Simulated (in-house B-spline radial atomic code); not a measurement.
Th²⁺ (Z = 90, 88 electrons) in the configuration [Rn] 5f1 6d1 (high spin). Method: scalar-relativistic (spin-free one-electron X2C) B97-1, spin-polarised, spherical density, exact exchange averaged over the configuration, Fermi nucleus, basis-set limit; computed with an in-house B-spline radial code. Radial functions and radii carry no picture-change correction.

```
Z = 90
electrons = 88.0
configuration = [Rn] 5f1 6d1
hamiltonian = x2c
method = b97_1
spin_polarised = True
nucleus = fermi
rms_radius = 5.7848
mass_number = 232
atomic_mass = 232.038053606
speed_of_light = 137.035999084
exact_exchange = averaged over the configuration
```

The run was one of a batch (task.json lists them), launched with:
```bash
python run_scf.py task.json out
```

Wanted: the number of electrons inside radius r (solid) and the radial density 4πr²ρ (dashed).

The count levels off at 88 electrons. Half of them lie within 0.339 bohr, 90 % within 1.38 bohr and 99 % within 2.93 bohr. The radial density has minima at 0.018, 0.077 and 0.21 bohr, where the count stands at 2.0, 11.0 and 30.0; these part the shells that the density resolves.

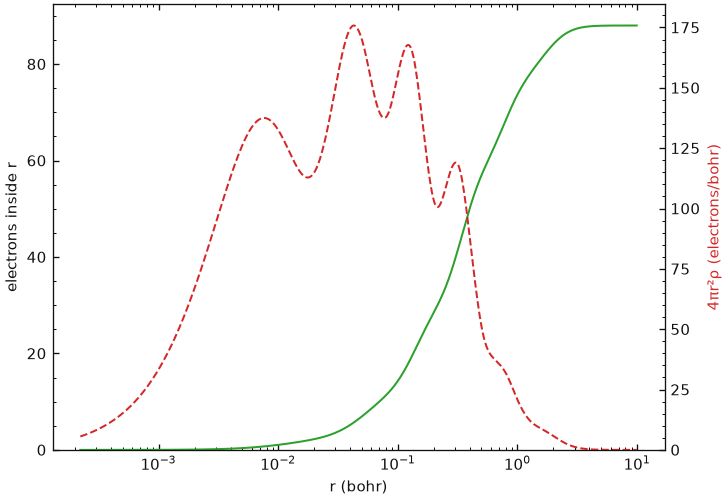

Time and hardware: the run behind this took 0.59 s on one thread (processor not recorded).
